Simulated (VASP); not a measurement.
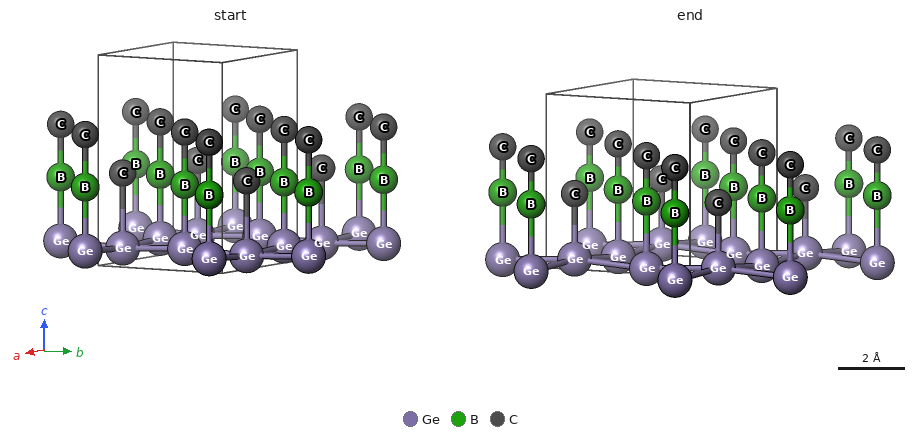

The structure of a crystal of Ge3B2C3 (a generated structure, set up in P4mm) before (left) and after (right) a relaxation, at one scale.

A ball-and-stick model of the cell of the calculation, repeated 2 × 2 × 1 with one cell outlined, seen from a free direction.

The run lets cell and atoms move.

These are results of Kohn-Sham DFT of a periodic cell, PBE, VASP PAW PBE potentials, recommended in VASP 6.6.1, not measurements.

Input
```
SYSTEM = Ge3B2C3
PREC = Normal ; ENCUT = 520
EDIFF = 1E-4 ; ISMEAR = 0
SIGMA = 0.15 ; LREAL = .FALSE.
LASPH = .TRUE. ; NELM = 60
ALGO = Fast ; ISIF = 3
LWAVE = .FALSE. ; LCHARG = .FALSE.
GGA = PE ; IBRION = 2
NSW = 24 ; EDIFFG = -0.08
```

Launched with:
```bash
cat potpaw_PBE.64/Ge_d/POTCAR potpaw_PBE.64/B/POTCAR potpaw_PBE.64/C/POTCAR > POTCAR
mpirun -np 1 vasp_std > vasp.out
```

> Summarise the run.

The relaxation stopped without meeting its thresholds, so the last structure isn't shown to be converged. The energy falls by 568 meV per atom in 23 geometry steps. Largest force component: 5.2 eV/Å at the start, 1.9 eV/Å at the end. The pressure goes from 4.58 to −4.26 GPa. The largest moves relative to the cell, 0.31 Å, are those of Ge atoms. Largest moves by element: Ge 0.31 Å, C 0.20 Å, B 0.13 Å. The volume changes by +10.9 %, with a = b 4.407 → 5.113 Å (+16.0 %), c 6.442 → 5.311 Å (−17.6 %). Among the contacts that change: C–Ge 2.880 → 1.865 Å, Ge–Ge 2.206 → 2.561 Å, B–C 2.216 → 2.558 Å, C–Ge 2.292 → 2.002 Å. New near contacts form: C–Ge (2.88 → 1.86 Å). Among the angles between lasting bonds that change: Ge–Ge–B 92.6° → 86.6°, Ge–Ge–C 87.4° → 93.4°. The space group stays P4mm (No. 99). At step 1 the optimiser overshot: the energy rose above the start, and later steps came back. The volume changes by over a tenth within one run on a fixed set of plane waves, so the end point should be relaxed again from the new cell. It ran on 1 thread of Intel(R) Xeon(R) Platinum 8259CL CPU @ 2.50GHz (Skylake/Cascade Lake), on a shared host.

Limits of the set-up: without a dispersion correction the spacing of layers or molecules that only dispersion holds together is unreliable.

Time and hardware: the PBE cell relaxation behind this (8 atoms in its input) lasted 9.7 min of wall time on one MPI rank of Intel Xeon Platinum 8259CL (Skylake/Cascade Lake). The machine was shared with other jobs.
